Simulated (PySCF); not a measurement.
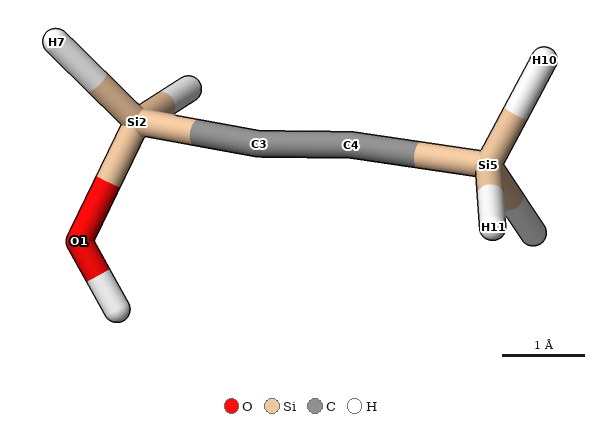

Fig. 1: The input geometry (stick view, seen at a tilt; atoms are numbered from 1 in the order of the input). Bond lengths as drawn: C–C 1.23 Å, C–Si 1.84 Å, H–O 0.95 Å, H–Si 1.44 to 1.50 Å and O–Si 1.63 Å.

## NMR shielding calculation, with input and output: C₂H₆OSi₂

C₂H₆OSi₂, SMILES O[SiH2]C#C[SiH3], computed with GIAO PBE0/pcSseg-1 NMR shielding, non-relativistic, gas phase (PySCF 2.14.0).

The geometry comes from this level: GFN2-xTB, MD frame at 1000 fs, 200 K. It belongs to a series of runs on one base structure; here: MD frame at 1000 fs, 200 K. Figures and captions count atoms from 1; the log counts them from 0 in places.

Input file:
```
{"job": {"kind": "nmr", "xc": "PBE0", "basis": "pcSseg-1", "pop": false}, "charge": 0, "multiplicity": 1}
O     -2.877300    -1.077400    -0.074100
Si    -2.046000     0.325100    -0.027900
C     -0.287400    -0.199800     0.102000
C      0.925400    -0.329900    -0.035500
Si     2.700300    -0.746600    -0.281200
H     -2.577700    -1.878500    -0.490600
H     -2.603500     1.164500     1.038500
H     -2.013200     1.021300    -1.288000
H      2.571600    -1.269700    -1.683900
H      3.572300     0.435400    -0.107400
H      3.237800    -1.800200     0.601600
```

The first line tells a small driver script what to run in PySCF; the rest is the geometry in Å.

Run on 1 CPU thread, shared host.

Run as:
```bash
OMP_NUM_THREADS=1 python <driver script> task.json out
```

The program's output:
```
coarse grid: 10232 points
cycle   1  E = -733.3951034150  dE =  3.447e-01  |g| = 7.461e-01  |ddm| = 3.094e+00
cycle   2  E = -733.2785783074  dE =  1.165e-01  |g| = 1.084e+00  |ddm| = 1.594e+00
cycle   3  E = -733.4980513215  dE = -2.195e-01  |g| = 9.763e-02  |ddm| = 1.112e+00
cycle   4  E = -733.4998224372  dE = -1.771e-03  |g| = 3.945e-02  |ddm| = 1.488e-01
cycle   5  E = -733.5001548491  dE = -3.324e-04  |g| = 1.967e-02  |ddm| = 4.939e-02
cycle   6  E = -733.5002427726  dE = -8.792e-05  |g| = 6.579e-03  |ddm| = 1.704e-02
cycle   7  E = -733.5002542285  dE = -1.146e-05  |g| = 4.453e-04  |ddm| = 6.136e-03
cycle   8  E = -733.5002542848  dE = -5.627e-08  |g| = 8.080e-05  |ddm| = 8.262e-04
final grid: 89712 points
cycle   9  E = -733.5399873528  dE = -1.209e-05  |g| = 5.388e-03  |ddm| = 2.123e-02
cycle  10  E = -733.5399815385  dE =  5.814e-06  |g| = 7.773e-03  |ddm| = 1.220e-02
cycle  11  E = -733.5399930216  dE = -1.148e-05  |g| = 4.924e-04  |ddm| = 7.179e-03
cycle  12  E = -733.5399930649  dE = -4.327e-08  |g| = 1.918e-04  |ddm| = 6.046e-04
cycle  13  E = -733.5399930718  dE = -6.894e-09  |g| = 1.125e-04  |ddm| = 2.375e-04
cycle  14  E = -733.5399930749  dE = -3.161e-09  |g| = 2.243e-05  |ddm| = 9.334e-05
cycle  15  E = -733.5399930751  dE = -1.188e-10  |g| = 2.634e-06  |ddm| = 2.319e-05
```

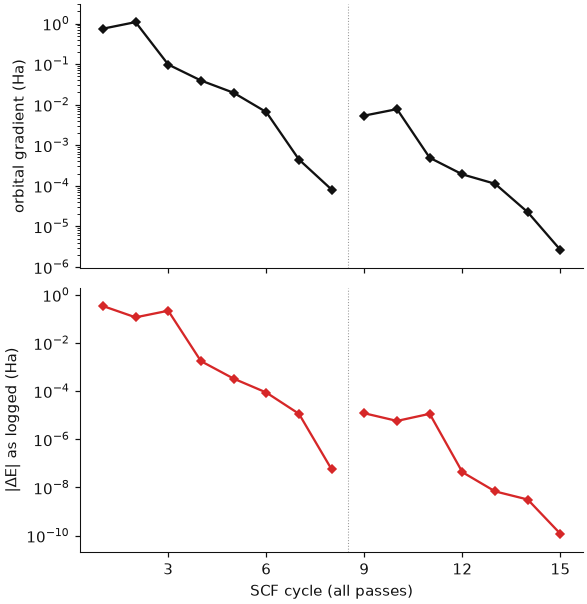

Fig. 2: Convergence of the self-consistent field: orbital gradient and size of the energy change against the SCF cycle. The dotted line marks the change from a coarse to the final integration grid. The first 8 cycles use a coarse grid, the final grid takes over at cycle 9, and the field converges after 15 cycles in all.

```
converged SCF energy = -733.5399930751

GIAO shielding tensors (ppm)
atom      isotropic    diamagn.    paramagn.     s11        s22        s33       span
  0 O      320.823     386.384     -65.561    283.784    327.191    351.495     67.712
  1 Si     400.722     880.135    -479.413    340.207    397.482    464.476    124.269
  2 C       60.445     268.000    -207.554    -47.384    -32.122    260.842    308.225
  3 C       71.314     264.056    -192.742    -25.217    -14.277    253.435    278.653
  4 Si     448.266     881.092    -432.826    409.935    453.464    481.400     71.465
  5 H       30.405      32.098      -1.694     22.508     25.773     42.932     20.425
  6 H       26.610      28.623      -2.013     23.572     24.808     31.449      7.877
  7 H       26.618      30.460      -3.843     23.374     25.496     30.983      7.609
  8 H       26.618      28.285      -1.667     22.990     25.645     31.218      8.228
  9 H       27.301      28.453      -1.151     23.983     25.680     32.241      8.258
 10 H       27.273      28.556      -1.283     24.065     25.600     32.155      8.090
```

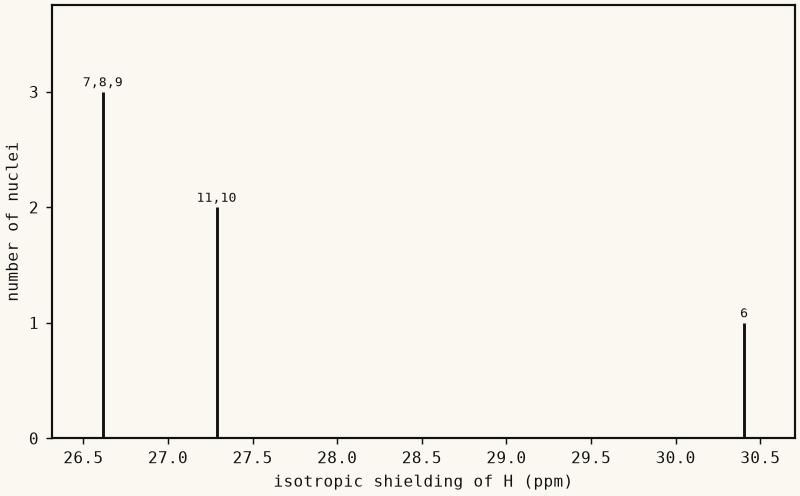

Fig. 3: Isotropic shieldings of the hydrogen nuclei in this fixed geometry, labelled by atom number; shielding grows to the right, so chemical shift grows to the left. The least shielded is H7 (26.6 ppm), the most shielded H6 (30.4 ppm).

Results in brief:

- outcome: converged
- total energy: −733.539993 hartree
- HOMO: −7.99 eV
- LUMO: −0.88 eV
- dipole moment: 1.15 D
- isotropic shielding, O: 320.8 ppm
- isotropic shielding, Si: 400.7 to 448.3 ppm
- isotropic shielding, C: 60.4 to 71.3 ppm
- isotropic shielding, H: 26.6 to 30.4 ppm
- wall time: 27 s
- peak memory: 0.63 GiB

Hardware: one thread of Intel Xeon at 2.5 GHz. The machine was shared with other jobs.
